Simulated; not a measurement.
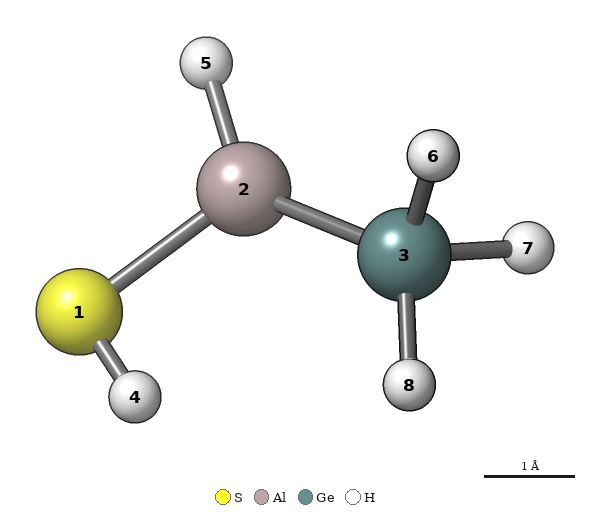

Simulated data, not a measurement (program: the program).

Atoms carry their numbers in the input. Geometry: atoms displaced at random (about 0.12 Å) from a stationary point of PBE0-D4.

Which atoms are bonded, and how long are the bonds?

| bond | length (Å) |
| --- | --- |
| S1–Al2 | 2.307 |
| S1–H4 | 1.269 |
| Al2–Ge3 | 2.383 |
| Al2–H5 | 1.651 |
| Ge3–H6 | 1.474 |
| Ge3–H7 | 1.709 |
| Ge3–H8 | 1.620 |

Cost: the PBE-D4/def2-TZVPP run behind this (8 atoms in its input) took 2.6 s on 2 threads (processor not recorded). The program was a development build.
